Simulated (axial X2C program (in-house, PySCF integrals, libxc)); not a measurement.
# FeCl: properties at the nuclei

Wanted for FeCl: properties at the nuclei, at the two-component level.

The runs use an in-house X2C program for linear molecules on PySCF integrals; two-component X2C with atomic mean-field terms, Fe dyall-cv3z, Cl dyall-av3z.

All values are calculated.

**1. The job**

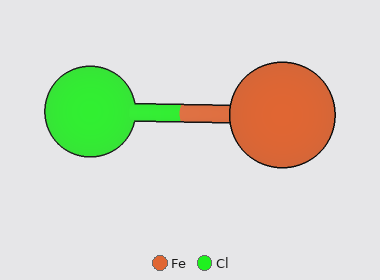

The two atoms at 2.150 Å (iron orange, chlorine green).

task.json reads:

```json
{
 "zs": [
  26,
  17
 ],
 "q": 0,
 "bas": [
  "dyall-cv3z",
  "dyall-av3z"
 ],
 "r0": 2.15,
 "levels": [
  "PBE0",
  "HF",
  "LDA",
  "B3LYP",
  "BHandHLYP"
 ],
 "nst": 3
}
```

Keys: zs atomic numbers; q charge; bas basis sets; r0 starting distance in Å; levels methods (HF also brings MP2); nst determinants followed.

Launch:

```console
python soeom.py task.json out
```

Nuclei are Gaussian, cores are contracted, and the Gaunt term is on.

**2. Expectation values, lowest determinant**

R = 2.183 Å. State: Ω = 9/2 (excess of +ω over −ω: ω = 1/2, ω = 3/2, ω = 5/2).

Output of the PBE0 run:

```text
two-component X2C + atomic mean field  PBE0
basis functions 170  fitting functions 906  grid points 5077
iter        total energy     max residual
   1      -1732.953671088     9.21e-01
   2      -1733.564878055     4.39e-02
   3      -1733.575176472     1.81e-02
   4      -1733.576181731     1.40e-02
   5      -1733.577893290     3.55e-03
   6      -1733.578015911     2.36e-03
   7      -1733.578116383     7.35e-04
   8      -1733.578118006     2.28e-04
   9      -1733.578118647     8.58e-05
  10      -1733.578118676     3.37e-05
  11      -1733.578118679     1.06e-06
converged
one-electron -2606.77740639  Coulomb 850.74591684  exact exchange -20.65818773  xc functional -63.61086761  nuclear repulsion 107.14444674  atomic mean-field constant -0.42202052
```

The highest occupied spinor is 52% Fe s, 28% Fe p, 13% Cl p.

| level | Eeff magnitude (GV/cm) | Ws magnitude Fe (kHz) | A∥/gI Fe (MHz) | qzz Fe (a.u.) | A∥/gI Cl (MHz) | qzz Cl (a.u.) | μ (D) |
| --- | --- | --- | --- | --- | --- | --- | --- |
| PBE0 | 0.982 | 0.09 | 564 | 0.65 | 14.6 | 0.76 | -2.36 |
| HF | 1.02 | 0.0942 | 472 | 0.45 | 10.5 | 0.59 | -2.87 |
| LDA | 0.689 | 0.0741 | 573 | 0.60 | 7.88 | 0.79 | -2.01 |
| B3LYP | 1.02 | 0.0927 | 579 | 0.70 | 16 | 0.71 | -2.27 |
| BHandHLYP | 1.11 | 0.1 | 545 | 0.67 | 16 | 0.73 | -2.76 |

Eeff is the effective electric field on the electron dipole moment in this Ω state and Ws the scalar–pseudoscalar constant (defined with the proton number Z and per Ω); A∥ is the parallel hyperfine constant, which follows by multiplying with the nuclear g factor gI = μI/(I μN); qzz is the electric field gradient, eQq0 = 234.96 MHz × Q/barn × qzz; μ is positive if Cl is the positive end. The operators were transformed with the bare-nucleus X2C matrices.

**3. Expectation values, a higher determinant**

R = 2.183 Å. State: Ω = 1/2 (excess of +ω over −ω: ω = 1/2), 0.09 eV above the lowest in the PBE0 search for states (made at or near this distance, with looser thresholds).

Output of the PBE0 run:

```text
two-component X2C + atomic mean field  PBE0
basis functions 170  fitting functions 906  grid points 5077
iter        total energy     max residual
   1      -1732.950226138     9.21e-01
   2      -1733.561433410     4.39e-02
   3      -1733.571726632     1.82e-02
   4      -1733.572724749     1.40e-02
   5      -1733.574445487     3.56e-03
   6      -1733.574568558     2.37e-03
   7      -1733.574669580     7.35e-04
   8      -1733.574671205     2.28e-04
   9      -1733.574671849     8.59e-05
  10      -1733.574671878     3.37e-05
  11      -1733.574671881     1.94e-06
converged
one-electron -2606.75314253  Coulomb 850.72404172  exact exchange -20.65797119  xc functional -63.61002609  nuclear repulsion 107.14444674  atomic mean-field constant -0.42202052
```

The highest occupied spinor is 52% Fe s, 28% Fe p, 13% Cl p.

| level | Eeff magnitude (GV/cm) | Ws magnitude Fe (kHz) | A∥/gI Fe (MHz) | qzz Fe (a.u.) | A∥/gI Cl (MHz) | qzz Cl (a.u.) | μ (D) |
| --- | --- | --- | --- | --- | --- | --- | --- |
| PBE0 | 0.982 | 0.81 | 1610 | 0.62 | 133 | 0.76 | -2.35 |
| HF | 1.02 | 0.848 | 935 | 0.43 | 95.5 | 0.59 | -2.87 |
| LDA | 0.681 | 0.663 | 1700 | 0.57 | 59.5 | 0.80 | -2.02 |
| B3LYP | 1.02 | 0.834 | 1770 | 0.67 | 147 | 0.71 | -2.27 |
| BHandHLYP | 1.11 | 0.902 | 1520 | 0.65 | 148 | 0.73 | -2.76 |

**4. Expectation values, a higher determinant**

R = 2.183 Å. State: Ω = 7/2 (excess of +ω over −ω: ω = -1/2, ω = 3/2, ω = 5/2), 0.18 eV above the lowest in the PBE0 search for states (made at or near this distance, with looser thresholds).

Output of the PBE0 run:

```text
two-component X2C + atomic mean field  PBE0
basis functions 170  fitting functions 906  grid points 5077
iter        total energy     max residual
   1      -1732.954001947     9.06e-01
   2      -1733.558632129     3.26e-02
   3      -1733.566590106     2.18e-02
   4      -1733.566794367     2.09e-02
   5      -1733.570365408     2.92e-03
   6      -1733.570392046     3.90e-03
   7      -1733.570546647     2.95e-04
   8      -1733.570547587     2.48e-04
   9      -1733.570548803     1.29e-04
  10      -1733.570549388     8.68e-05
  11      -1733.570549885     5.69e-05
  12      -1733.570549948     1.79e-05
  13      -1733.570549953     2.21e-06
converged
one-electron -2608.78972477  Coulomb 852.77867586  exact exchange -20.64827474  xc functional -63.63365252  nuclear repulsion 107.14444674  atomic mean-field constant -0.42202052
```

The highest occupied spinor is 43% Fe s, 42% Fe d, 6% Cl p.

| level | Eeff magnitude (GV/cm) | Ws magnitude Fe (kHz) | A∥/gI Fe (MHz) | qzz Fe (a.u.) | A∥/gI Cl (MHz) | qzz Cl (a.u.) | μ (D) |
| --- | --- | --- | --- | --- | --- | --- | --- |
| PBE0 | 0.765 | 0.0693 | 62.2 | 0.72 | -4.75 | 1.41 | -4.61 |
| HF | 1.42 | 0.144 | -9.47 | 0.64 | -14.9 | 0.80 | -2.83 |
| LDA | 0.551 | 0.0462 | 143 | 0.92 | -8.62 | 1.53 | -3.92 |
| B3LYP | 0.708 | 0.0632 | 86.7 | 0.79 | -4.09 | 1.48 | -4.51 |
| BHandHLYP | 1.27 | 0.125 | -17.1 | 0.95 | -10.3 | 1.13 | -3.71 |

**5. Summary of results**

| quantity | value |
| --- | --- |
| lowest determinant | Ω = 9/2 (excess of +ω over −ω: ω = 1/2, ω = 3/2, ω = 5/2) |
| Eeff magnitude (GV/cm), PBE0 | 0.982 |
| Ws magnitude Fe (kHz), PBE0 | 0.09 |
| A∥/gI Fe (MHz), PBE0 | 564 |
| qzz Fe (a.u.), PBE0 | 0.65 |
| higher determinant | Ω = 1/2 (excess of +ω over −ω: ω = 1/2) |
| Eeff magnitude (GV/cm), PBE0, higher determinant | 0.982 |
| Ws magnitude Fe (kHz), PBE0, higher determinant | 0.81 |
| A∥/gI Fe (MHz), PBE0, higher determinant | 1610 |
| qzz Fe (a.u.), PBE0, higher determinant | 0.62 |
| higher determinant | Ω = 7/2 (excess of +ω over −ω: ω = -1/2, ω = 3/2, ω = 5/2) |
| Eeff magnitude (GV/cm), PBE0, higher determinant | 0.765 |
| Ws magnitude Fe (kHz), PBE0, higher determinant | 0.0693 |
| A∥/gI Fe (MHz), PBE0, higher determinant | 62.2 |
| qzz Fe (a.u.), PBE0, higher determinant | 0.72 |

What this shows: In the first state, the effective field runs from 0.689 to 1.11 GV/cm over the mean-field levels. The expectation values come from single determinants, which for open shells can mix terms of unlike spin or miss the lowest Ω, so a determinant need not be a state. Eeff is the effective electric field on the electron dipole moment in this Ω state and Ws the scalar–pseudoscalar constant (defined with the proton number Z and per Ω); A∥ is the parallel hyperfine constant, which follows by multiplying with the nuclear g factor gI = μI/(I μN); qzz is the electric field gradient, eQq0 = 234.96 MHz × Q/barn × qzz; μ is positive if Cl is the positive end. The operators were transformed with the bare-nucleus X2C matrices. A second determinant lies within 0.1 eV of the first.

Time and hardware: 3 timed runs behind this (inputs of 2 atoms) needed 2.8 to 3 s of wall time each, on one thread of Arm Neoverse V1. The hosts were shared, so the times are rough.
